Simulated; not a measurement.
## Polarity and tunnelling in Ir/BeO/Ru

Wanted: the change of resistance of Ir/BeO/Ru with the barrier's polarity. The lower electrode is Ir fcc(111), the upper one Ru hcp(0001); the barrier is BeO wurtzite(0001) (whole bilayers). In the first transport cell, after relaxation, the nearest pair of electrode and barrier is Ir–O at 2.18 Å, along the normal, at the lower face and Ru–Be at 2.65 Å, along the normal, at the upper one. All share a net of side 2.737 Å, which strains the lower electrode by +0.0 %, the upper one by +0.6 % and the barrier by +1.0 %, against typed lattice constants near PBE's. The first steps treat the bulk electrodes alone.

Main program and level: unnamed code; PBE DFT, plane waves, PAW files, in the first sound run; inputs show where later runs differ.

## Step 1: Starting point

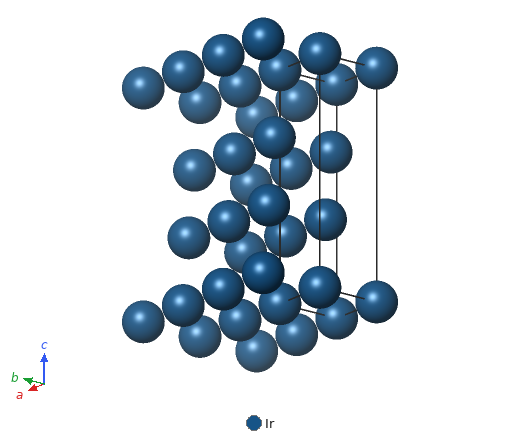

The starting structure, seen from a free direction (iridium blue). 3×2×1 cells are drawn. Some periodic images of atoms are drawn too.

## Step 2: The strained electrode, 3 atoms, electrode Ir fcc(111)

The electrode is held to the junction's net and relaxed along the normal; its spacing is used for the ideal lead layers.

The input, input.yaml:

```yaml
crystal:
  lattice:
    - [2.737, 0.0, 0.0]
    - [-1.3685, 2.3703115302, 0.0]
    - [0.0, 0.0, 6.7021848648]
  atoms:
    - { symbol: Ir, position: [0.0, 0.0, 0.0] }
    - { symbol: Ir, position: [0.3333333333, 0.6666666667, 0.3333333333] }
    - { symbol: Ir, position: [0.6666666667, 0.3333333333, 0.6666666667] }
kpoints:
  mp_grid: { grid: [18, 18, 5] }
scf:
  occupations: { method: fermi_dirac, width: 0.1 }
  max_iter: 150
hamiltonian:
  xc: pbe
relax:
  f_tol: 0.01
  max_steps: 40
  cell: { fix: [a, b, angles] }
```

Started as:

```console
$ dft run input.yaml --threads 4 --pin off --max-ram 10240MiB --backend cpu --events-out ev --progress --plain --runs-dir out
```

Numbers of over 12 decimals in the logs are rounded to 6 here.

Log:

```text
Engine: dft, aarch64-unknown-linux-gnu
Pseudopotentials: kind: paw
Pseudopotential: Ir, paw, valence charge 17, recommended cutoff 420 eV (normal), Ir.paw
Functional definition: PBE
  parameter kappa = 0.804
  parameter beta = 0.066725
  exchange = pbe_x(kappa = kappa, mu = beta*pi^2/3)
  correlation = pbe_c(beta = beta)
Crystal: 3 atoms, lattice volume = 43.481 Å³
Basis set: ecut = 420 eV, 857 PW (Γ), exchange–correlation on 40×40×90 points (8 copies of the dense FFT grid, shifted against one another)
Bands: 31, of which v1, the nominal top of the filled ones, is band 26 counted from 1 (25 counted from 0)
Symmetry: 36 space group operations
Space group: R-3m (ITA 166), of the structure as read, at distance tolerance 3.5e-5 Å
k-points: 165 of 1620
Non-local potential: Ir, projectors of the file, l = 0: 3, l = 1: 2, l = 2: 2, l = 3: 1
PAW form: soft (Blöchl's): semilocal exchange-correlation on the pseudo side does not see the compensation charge
PAW one-centre angular grid: Ir, 590 points (default); XC on 64 Gauss nodes
Initial density: superposition of atomic densities (neutral atoms: chi_scale 0, normalization atom), corrected by the library's trained network
Initial wavefunctions: pseudopotential atomic-orbital guess
Functional: x = pbe(κ = 0.804, μ = 0.219515), c = pbe(β = 0.066725)
SCF iter   1: F=—  HF=-35805.971465 eV  |F-HF|=—  |Δ(HF+E_count)|=         —  Δρ=3.92e-3  dr2=9.06e-4  ethr=1.77e-3  ⟨swp⟩=5.0  Hψ=17085  notcnv=0
preconditioner: auto → Kerker (q_TF=auto, 2.802 Å⁻¹)  [metal: Δε(μ)=0.004 eV  Ē_g=7.258 eV  σ=0.100 eV  W_gap=0.01  n_scr=10 (ndim 8)  ℏωp=29.3 eV  f_vac=0.000  D(μ)=2.81/eV (n_scr^D=36)]
SCF iter   2: F=—  HF=-35805.975490 eV  |F-HF|=—  |Δ(HF+E_count)|=   4.03e-3  Δρ=2.23e-3  dr2=3.10e-4  ethr=1.78e-6  ⟨swp⟩=2.9  Hψ=11251  notcnv=0
SCF iter   3: F=—  HF=-35805.976574 eV  |F-HF|=—  |Δ(HF+E_count)|=   1.08e-3  Δρ=1.48e-4  dr2=3.32e-6  ethr=6.09e-7  ⟨swp⟩=2.0  Hψ=7373  notcnv=0
SCF iter   4: F=—  HF=-35805.976538 eV  |F-HF|=—  |Δ(HF+E_count)|=   3.54e-5  Δρ=6.64e-5  dr2=6.85e-7  ethr=6.51e-9  ⟨swp⟩=2.4  Hψ=7209  notcnv=0
iter 5 did not close the SCF: its close was put off for the readings that it lacked (scf_convergence_deferred on its scf_iter line)
SCF iter   5: F=-35805.976539 eV  HF=-35805.976539 eV  |F-HF|=4.72e-9  |Δ(HF+E_count)|=   5.09e-7  Δρ=7.48e-6  dr2=1.27e-8  ethr=1.34e-9  ⟨swp⟩=2.0  Hψ=6959  notcnv=0
SCF iter   6: F=-35805.976539 eV  HF=-35805.976539 eV  |F-HF|=2.04e-10  |Δ(HF+E_count)|=   5.92e-9  Δρ=1.61e-6  dr2=8.06e-10  ethr=2.49e-11  ⟨swp⟩=1.8  Hψ=16202  notcnv=0
SCF 1 converged in 6 iterations: F = -35805.976539 eV  dr2 = 8.06e-10
  greatest PAW one-centre occupation: 1.000 electrons in one spin orbital (limit 2), on the Ir atom at site 2 (counted from 0), in its partial waves of l = 0
relax step   1: F+E_penalty+E_count = -35805.97653882 eV  Δ(F+E_penalty+E_count) = +0.000e0 eV  max|allowed force component| = 3.682e-27 eV/Å  Δτ_max = 0.0000 Å  P = +0.339 GPa  Ω = 43.481 Å³  fix = [a, b, alpha, beta, gamma]  reactions: a +0.191, b +0.191 GPa  (6 SCF iters, dr2 threshold 1.00e-7 eV, accepted)
Crystal: 3 atoms, lattice volume = 43.590 Å³
Initial density: handed on by an earlier stage of this run
Initial wavefunctions: those handed on with the density
iter 1 solved again at ethr=2.34e-8 eV; its pass at ethr=3.10e-3 eV (dr2=1.19e-5 eV) is discarded
SCF iter   1: F=—  HF=-35805.976362 eV  |F-HF|=—  |Δ(HF+E_count)|=         —  Δρ=2.41e-4  dr2=1.17e-5  ethr=2.34e-8  ⟨swp⟩=3.0  Hψ=24650  notcnv=0
preconditioner: auto → Kerker (q_TF=auto, 2.801 Å⁻¹)  [metal: Δε(μ)=0.007 eV  Ē_g=7.233 eV  σ=0.100 eV  W_gap=0.02  n_scr=10 (ndim 8)  ℏωp=29.2 eV  f_vac=0.000  D(μ)=2.82/eV (n_scr^D=36)]
SCF iter   2: F=—  HF=-35805.976334 eV  |F-HF|=—  |Δ(HF+E_count)|=   2.81e-5  Δρ=1.40e-4  dr2=4.34e-6  ethr=2.30e-8  ⟨swp⟩=1.0  Hψ=5115  notcnv=0
iter 3 did not close the SCF: its close was put off for the readings that it lacked (scf_convergence_deferred on its scf_iter line)
SCF iter   3: F=-35805.976333 eV  HF=-35805.976333 eV  |F-HF|=1.72e-8  |Δ(HF+E_count)|=   7.74e-7  Δρ=1.63e-5  dr2=7.51e-8  ethr=8.51e-9  ⟨swp⟩=2.4  Hψ=7496  notcnv=0
iter 4 did not close the SCF: its close was put off for the readings that it lacked (scf_convergence_deferred on its scf_iter line)
SCF iter   4: F=-35805.976333 eV  HF=-35805.976333 eV  |F-HF|=1.16e-10  |Δ(HF+E_count)|=   8.61e-9  Δρ=2.26e-6  dr2=9.48e-10  ethr=1.47e-10  ⟨swp⟩=2.2  Hψ=8008  notcnv=0
iter 5 did not close the SCF: its close was put off for the readings that it lacked (scf_convergence_deferred on its scf_iter line)
SCF iter   5: F=-35805.976333 eV  HF=-35805.976333 eV  |F-HF|=2.18e-11  |Δ(HF+E_count)|=  2.04e-10  Δρ=3.23e-7  dr2=2.28e-11  ethr=1.86e-12  ⟨swp⟩=2.4  Hψ=9144  notcnv=0
SCF iter   6: F=-35805.976333 eV  HF=-35805.976333 eV  |F-HF|=0.00e0  |Δ(HF+E_count)|=  7.28e-12  Δρ=5.93e-8  dr2=7.34e-13  ethr=1.00e-12  ⟨swp⟩=1.0  Hψ=10890  notcnv=0
SCF 2 converged in 6 iterations: F = -35805.976333 eV  dr2 = 7.34e-13
relax step   2: F+E_penalty+E_count = -35805.97633316 eV  Δ(F+E_penalty+E_count) = +2.057e-4 eV  max|allowed force component| = 9.843e-29 eV/Å  Δτ_max = 0.0000 Å  P = -0.523 GPa  Ω = 43.590 Å³  energy of the carried Pulay correction = -5.533e-5 eV  fix = [a, b, alpha, beta, gamma]  (6 SCF iters, dr2 threshold 3.00e-7 eV, rejected (line search))
Crystal: 3 atoms, lattice volume = 43.521 Å³
iter 1 solved again at ethr=9.67e-9 eV; its pass at ethr=3.10e-3 eV (dr2=4.93e-6 eV) is discarded
SCF iter   1: F=—  HF=-35805.976627 eV  |F-HF|=—  |Δ(HF+E_count)|=         —  Δρ=1.51e-4  dr2=4.59e-6  ethr=9.67e-9  ⟨swp⟩=3.0  Hψ=24629  notcnv=0
preconditioner: auto → Kerker (q_TF=auto, 2.801 Å⁻¹)  [metal: Δε(μ)=0.007 eV  Ē_g=7.249 eV  σ=0.100 eV  W_gap=0.02  n_scr=10 (ndim 8)  ℏωp=29.2 eV  f_vac=0.000  D(μ)=2.82/eV (n_scr^D=36)]
SCF iter   2: F=—  HF=-35805.976598 eV  |F-HF|=—  |Δ(HF+E_count)|=   2.87e-5  Δρ=8.78e-5  dr2=1.71e-6  ethr=9.01e-9  ⟨swp⟩=1.1  Hψ=5141  notcnv=0
SCF iter   3: F=—  HF=-35805.976598 eV  |F-HF|=—  |Δ(HF+E_count)|=   3.07e-7  Δρ=1.01e-5  dr2=2.87e-8  ethr=3.35e-9  ⟨swp⟩=2.4  Hψ=7506  notcnv=0
SCF iter   4: F=—  HF=-35805.976598 eV  |F-HF|=—  |Δ(HF+E_count)|=   3.00e-9  Δρ=1.46e-6  dr2=4.14e-10  ethr=5.62e-11  ⟨swp⟩=2.2  Hψ=8055  notcnv=0
iter 5 did not close the SCF: its close was put off for the readings that it lacked (scf_convergence_deferred on its scf_iter line)
SCF iter   5: F=-35805.976598 eV  HF=-35805.976598 eV  |F-HF|=7.28e-12  |Δ(HF+E_count)|=  4.37e-11  Δρ=1.93e-7  dr2=8.43e-12  ethr=1.00e-12  ⟨swp⟩=2.3  Hψ=8828  notcnv=0
SCF iter   6: F=-35805.976598 eV  HF=-35805.976598 eV  |F-HF|=1.46e-11  |Δ(HF+E_count)|=    0.00e0  Δρ=3.75e-8  dr2=2.98e-13  ethr=1.00e-12  ⟨swp⟩=4.0  Hψ=20703  notcnv=0
SCF 3 converged in 6 iterations: F = -35805.976598 eV  dr2 = 2.98e-13
relax step   3: F+E_penalty+E_count = -35805.97659807 eV  Δ(F+E_penalty+E_count) = -5.924e-5 eV  max|allowed force component| = 5.049e-29 eV/Å  Δτ_max = 0.0000 Å  P = +0.016 GPa  Ω = 43.521 Å³  energy of the carried Pulay correction = -2.062e-5 eV  fix = [a, b, alpha, beta, gamma]  reactions: a +0.026, b +0.026 GPa  (6 SCF iters, accepted)
Initial wavefunctions: pseudopotential atomic-orbital guess (no wavefunctions were taken with the density)
iter 1 solved again at ethr=1.02e-8 eV; its pass at ethr=3.10e-3 eV (dr2=5.22e-6 eV) is discarded
SCF iter   1: F=—  HF=-35805.976645 eV  |F-HF|=—  |Δ(HF+E_count)|=         —  Δρ=4.33e-6  dr2=1.39e-9  ethr=1.02e-8  ⟨swp⟩=4.2  Hψ=33615  notcnv=0
SCF iter   2: F=—  HF=-35805.976620 eV  |F-HF|=—  |Δ(HF+E_count)|=   2.54e-5  Δρ=1.99e-6  dr2=2.47e-10  ethr=2.73e-12  ⟨swp⟩=2.4  Hψ=10213  notcnv=0
iter 3 did not close the SCF: its close was put off for the readings that it lacked (scf_convergence_deferred on its scf_iter line)
SCF iter   3: F=-35805.976620 eV  HF=-35805.976620 eV  |F-HF|=2.18e-11  |Δ(HF+E_count)|=  1.02e-10  Δρ=3.90e-7  dr2=9.97e-12  ethr=1.00e-12  ⟨swp⟩=1.4  Hψ=6476  notcnv=0
iter 4 did not close the SCF: its close was put off for the readings that it lacked (scf_convergence_deferred on its scf_iter line)
SCF iter   4: F=-35805.976620 eV  HF=-35805.976620 eV  |F-HF|=2.18e-11  |Δ(HF+E_count)|=  7.28e-12  Δρ=3.44e-8  dr2=2.14e-13  ethr=1.00e-12  ⟨swp⟩=1.0  Hψ=5115  notcnv=0
iter 5 did not close the SCF: its close was put off for the readings that it lacked (scf_convergence_deferred on its scf_iter line)
SCF iter   5: F=-35805.976620 eV  HF=-35805.976620 eV  |F-HF|=2.91e-11  |Δ(HF+E_count)|=  1.46e-11  Δρ=6.66e-9  dr2=6.30e-15  ethr=1.00e-12  ⟨swp⟩=1.0  Hψ=5115  notcnv=0
iter 6 did not close the SCF: its close was put off for the readings that it lacked (scf_convergence_deferred on its scf_iter line)
SCF iter   6: F=-35805.976620 eV  HF=-35805.976620 eV  |F-HF|=7.28e-12  |Δ(HF+E_count)|=  2.18e-11  Δρ=1.64e-9  dr2=3.90e-16  ethr=1.00e-12  ⟨swp⟩=1.0  Hψ=5115  notcnv=0
SCF iter   7: F=-35805.976620 eV  HF=-35805.976620 eV  |F-HF|=7.28e-12  |Δ(HF+E_count)|=  7.28e-12  Δρ=4.72e-10  dr2=2.61e-17  ethr=1.00e-12  ⟨swp⟩=1.5  Hψ=11142  notcnv=0
SCF 4 converged in 7 iterations: F = -35805.976620 eV  dr2 = 2.61e-17
relax step   4: F+E_penalty+E_count = -35805.97661981 eV  Δ(F+E_penalty+E_count) = -2.174e-5 eV  max|allowed force component| = 8.257e-29 eV/Å  Δτ_max = 0.0000 Å  P = +0.015 GPa  Ω = 43.521 Å³  fix = [a, b, alpha, beta, gamma]  reactions: a +0.025, b +0.025 GPa  stress off target by 6.22e-3 GPa on what of the cell is left free  SCF on the basis re-selected at this cell (its energy is not comparable with the rows above)  (7 SCF iters)
basis re-selected at this cell: Δ(F+E_penalty+E_count) = -2.174e-5 eV, ΔP = -0.001 GPa vs the last step (what re-selecting the basis moved, of the pressure what is left beyond the Pulay correction that the steps carried, after the strain that the cell walked since its last selection, with what the two solves' SCF thresholds leave and, on support functions, any second-order correction that the steps lacked; it is no m [...]
SCF converged after 7 iterations
Free energy (F): -35805.976620 eV
Harris-Foulkes:  -35805.976620 eV  (|F-HF|=7.28e-12)
Internal energy: -35805.882990 eV  (E = F + TS)
E sigma→0 (E₀):  -35805.929805 eV
Entropy (-TS):   -0.093630 eV (-31.210 meV/atom)
Fermi energy:    25.012096 eV
--- Per-component energies (eV) ---
  E_band       = -282.386633
  E_kinetic    = 1867.243100
  E_local      = -3277.454399  (includes V_loc(G=0)·N_el)
  E_nonlocal   = 217.589767
  E_hartree    = 1252.622435
  E_xc         = -803.480215
  E_vxc        = -899.725976  (∫ρ·V_xc dr)
  E_paw        = -27669.976600  (= ΣΔE_a)
  E_vpaw       = -695.284154  (= ΣTr[D̂ρ^β])
  E_aug_tail   = 0.000161  (compensation charges beyond the density's cutoff)
  E_ewald      = -7392.427237
  E_smearing   = -0.093630  (= −TS)
  E_closure    = 0.000000  (closes the sum)
  Σ components = -35805.976620   (vs F -35805.976620, Δ=0.00e0)
--- Forces (eV/Å), atoms counted from 1 ---
  atom   1  Ir     0.00000000     0.00000000     0.00000000
  atom   2  Ir     0.00000000     0.00000000     0.00000000
  atom   3  Ir    -0.00000000     0.00000000     0.00000000
  max |Σ_I F_I| component: 1.56e-28 eV/Å
--- Stress (GPa, compression-positive) ---
        0.025323       0.000000       0.000000
        0.000000       0.025323      -0.000000
        0.000000      -0.000000      -0.006223
  P = ⅓ Tr σ = 0.0148 GPa (0.148 kbar)
--- Relaxed structure (3 steps of the walk, 2 accepted, 1 SCFs on fresh bases) ---
  F+E_penalty+E_count = -35805.97661981 eV   max|allowed force component| = 8.257e-29 eV/Å   (the final SCF, on the basis selected at the relaxed cell)
  cell:  # Å, volume = 43.5213 Å³
    - [2.737000, 0, 0]
    - [-1.368500, 2.370312, 0]
    - [0, 0, 6.708437]
  atoms:
    - { symbol: Ir, position: [0, 0, 0] }
    - { symbol: Ir, position: [0.333333, 0.666667, 0.333333] }
    - { symbol: Ir, position: [0.666667, 0.333333, 0.666667] }
```

Wall time 8.6 s (4 threads of Arm Neoverse V1, shared host); peak memory 0.45 GiB.

Little changed from the start: no atom moved by 0.005 Å and no cell edge by 0.1 %.

Numbers from this step:

```
free energy  : -35805.9766 eV
Fermi energy : 25.01 eV
pressure     : 0.01481 GPa
```

## Step 3: Layer spacing of the electrode, 2 atoms, electrode Ru hcp(0001)

System of this step: Ru. Symmetry: P6_3/mmc, No. 194, hexagonal system. The conventional cell has a = 2.737 Å, b = 2.737 Å, c = 4.271 Å, α = 90.00°, β = 90.00°, γ = 120.00°. Ru has 12 Ru at 2.66 to 2.74 Å nearest.

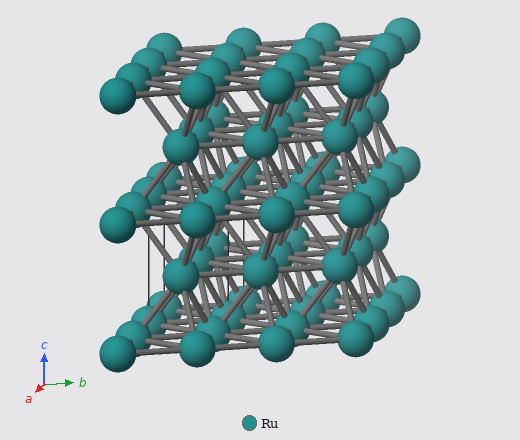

The cell of this step (ruthenium teal). 3×3×2 cells are drawn. Some periodic images of atoms are drawn too.

The electrode is held to the junction's net and relaxed along the normal; its spacing is used for the ideal lead layers.

input.yaml, the sections that differ from step 2:

```yaml
crystal:
  lattice:
    - [2.737, 0.0, 0.0]
    - [-1.3685, 2.3703115302, 0.0]
    - [0.0, 0.0, 4.27123125]
  atoms:
    - { symbol: Ru, position: [0.0, 0.0, 0.0] }
    - { symbol: Ru, position: [0.3333333333, 0.6666666667, 0.5] }
kpoints:
  mp_grid: { grid: [18, 18, 7] }
# scf, hamiltonian, relax: as in step 2
```

Log:

```text
[...]
Crystal: 2 atoms, lattice volume = 27.710 Å³
Basis set: ecut = 420 eV, 537 PW (Γ), exchange–correlation on 40×40×60 points (8 copies of the dense FFT grid, shifted against one another)
Bands: 20, of which v1, the nominal top of the filled ones, is band 16 counted from 1 (15 counted from 0)
Symmetry: 24 space group operations
[...]
k-points: 148 of 2268
[...]
SCF iter   1: F=—  HF=-11757.395349 eV  |F-HF|=—  |Δ(HF+E_count)|=         —  Δρ=6.39e-3  dr2=2.25e-3  ethr=1.77e-3  ⟨swp⟩=5.0  Hψ=11444  notcnv=0
[...]
SCF iter   6: F=-11757.399228 eV  HF=-11757.399228 eV  |F-HF|=1.48e-9  |Δ(HF+E_count)|=   2.35e-9  Δρ=3.20e-6  dr2=2.27e-9  ethr=6.05e-11  ⟨swp⟩=2.0  Hψ=11222  notcnv=0
SCF 1 converged in 6 iterations: F = -11757.399228 eV  dr2 = 2.27e-9
[...]
relax step   1: F+E_penalty+E_count = -11757.39922776 eV  Δ(F+E_penalty+E_count) = +0.000e0 eV  max|allowed force component| = 3.354e-17 eV/Å  Δτ_max = 0.0000 Å  P = -1.547 GPa  Ω = 27.710 Å³  fix = [a, b, alpha, beta, gamma]  reactions: a -3.180, b -3.180 GPa  (6 SCF iters, dr2 threshold 1.00e-7 eV, accepted)
Crystal: 2 atoms, lattice volume = 27.846 Å³
[...]
SCF iter   6: F=-11757.399324 eV  HF=-11757.399324 eV  |F-HF|=1.82e-12  |Δ(HF+E_count)|=  7.28e-12  Δρ=1.59e-7  dr2=1.44e-12  ethr=1.00e-12  ⟨swp⟩=1.0  Hψ=6518  notcnv=0
SCF 2 converged in 6 iterations: F = -11757.399324 eV  dr2 = 1.44e-12
relax step   2: F+E_penalty+E_count = -11757.39932433 eV  Δ(F+E_penalty+E_count) = -9.657e-5 eV  max|allowed force component| = 5.782e-17 eV/Å  Δτ_max = 0.0000 Å  P = -3.114 GPa  Ω = 27.846 Å³  energy of the carried Pulay correction = -6.318e-5 eV  fix = [a, b, alpha, beta, gamma]  reactions: a -4.008, b -4.008 GPa  (6 SCF iters, dr2 threshold 2.00e-7 eV, accepted)
Crystal: 2 atoms, lattice volume = 27.787 Å³
[...]
SCF iter   6: F=-11757.399601 eV  HF=-11757.399601 eV  |F-HF|=3.64e-12  |Δ(HF+E_count)|=  3.64e-12  Δρ=7.02e-8  dr2=2.61e-13  ethr=1.00e-12  ⟨swp⟩=1.0  Hψ=6512  notcnv=0
SCF 3 converged in 6 iterations: F = -11757.399601 eV  dr2 = 2.61e-13
relax step   3: F+E_penalty+E_count = -11757.39960121 eV  Δ(F+E_penalty+E_count) = -2.769e-4 eV  max|allowed force component| = 9.252e-18 eV/Å  Δτ_max = 0.0000 Å  P = -2.440 GPa  Ω = 27.787 Å³  energy of the carried Pulay correction = -3.570e-5 eV  fix = [a, b, alpha, beta, gamma]  reactions: a -3.653, b -3.653 GPa  (6 SCF iters, dr2 threshold 2.00e-7 eV, accepted)
[...]
SCF iter   8: F=-11757.399639 eV  HF=-11757.399639 eV  |F-HF|=0.00e0  |Δ(HF+E_count)|=  3.64e-12  Δρ=9.09e-11  dr2=4.68e-19  ethr=1.00e-12  ⟨swp⟩=2.0  Hψ=8672  notcnv=0
SCF 4 converged in 8 iterations: F = -11757.399639 eV  dr2 = 4.68e-19
relax step   4: F+E_penalty+E_count = -11757.39963877 eV  Δ(F+E_penalty+E_count) = -3.756e-5 eV  max|allowed force component| = 2.313e-18 eV/Å  Δτ_max = 0.0000 Å  P = -2.442 GPa  Ω = 27.787 Å³  fix = [a, b, alpha, beta, gamma]  reactions: a -3.654, b -3.654 GPa  stress off target by 1.74e-2 GPa on what of the cell is left free  SCF on the basis re-selected at this cell (its energy is not comparable with the rows above)  (8 SCF iters)
[...]
SCF converged after 8 iterations
Free energy (F): -11757.399639 eV
[...]
Internal energy: -11757.340915 eV  (E = F + TS)
E sigma→0 (E₀):  -11757.370277 eV
Entropy (-TS):   -0.058724 eV (-29.362 meV/atom)
Fermi energy:    22.883064 eV
[...]
--- Stress (GPa, compression-positive) ---
       -3.654228       0.000000       0.000000
        0.000000      -3.654228       0.000000
        0.000000       0.000000      -0.017420
  P = ⅓ Tr σ = -2.4420 GPa (-24.420 kbar)
--- Band table (eV; the first three rows and the last of 148) ---
  k-point 0: bands = [... 12 lower, 20.6295, 21.0297, 21.0297, 21.4400, 21.4400, 24.0093, 24.0093, 24.2597]
  k-point 1: bands = [... 12 lower, 20.5160, 20.8934, 20.8934, 21.7535, 21.7535, 23.5224, 24.0235, 24.0235]
  k-point 2: bands = [... 12 lower, 20.2552, 20.5841, 20.5841, 22.0119, 22.3990, 22.3990, 23.9565, 23.9565]
  k-point 147: bands = [... 12 lower, 20.2236, 20.2236, 21.6350, 21.9746, 24.0245, 24.0245, 30.9563, 30.9563]
--- Relaxed structure (3 steps of the walk, 3 accepted, 1 SCFs on fresh bases) ---
[...]
cell:  # Å, volume = 27.7869 Å³
    - [2.737000, 0, 0.0]
    - [-1.368500, 2.370312, 0.0]
    - [0.0, 0.0, 4.283117]
  atoms:
    - { symbol: Ru, position: [9.251858539620032e-18, -5.0885221963063406e-17, 0.0] }
    - { symbol: Ru, position: [0.333333, 0.666667, 0.5] }
```

The job ended after 4.1 s (4 threads; peak memory 0.37 GiB; 15 s of CPU time).

Step by step:

```
step  energy less that of the first step (eV)  largest force component (eV/Å)  pressure (GPa)  volume (Å³)
   1                                   0.0000                          0.0000           -1.55        27.71
   2                                  -0.0001                          0.0000           -3.11        27.85
   3                                  -0.0004                          0.0000           -2.44        27.79
  4*                                  -0.0004                          0.0000           -2.44        27.79
```

Relaxation steps marked * repeat the geometry before them on a plane-wave basis chosen anew for their cell, so energy and pressure can jump there.

The run keeps the 24 symmetry operations that it works with, so distortions that break them were not tested.

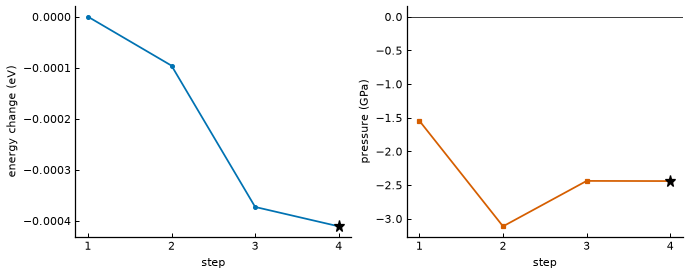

Energy and pressure along the relaxation. Stars mark steps on a basis chosen anew.

```
conventional cell, symmetrised  before  after  change
                         a (Å)   2.737  2.737  +0.0 %
                         b (Å)   2.737  2.737  +0.0 %
                         c (Å)   4.271  4.283  +0.3 %
              volume (Å³/atom)   13.85  13.89  +0.3 %
```

The relaxed structure:

```xyz
2
Lattice="2.7370 0.0000 0.0000 -1.3685 2.3703 0.0000 0.0000 0.0000 4.2831" Properties=species:S:1:pos:R:3 pbc="T T T"
Ru    0.0000    0.0000    0.0000
Ru    0.0000    1.5802    2.1416
```

This step gave:

| Quantity | Value |
| --- | --- |
| free energy | -11757.3996 eV |
| Fermi energy | 22.88 eV |
| pressure | -2.442 GPa |

The cell grew by 0.3 % in volume.

(Continued in part 2 of 6.)

[Logs are printed without paths, hosts, clocks, repeated set-up lines and the standing remarks that a program may print on its own settings, such as how far it seeks lower states.]

[Hosts, paths, dates, database ids (printed as entryN), source tags and the programs' standing remarks are cut or masked in the printed files.]
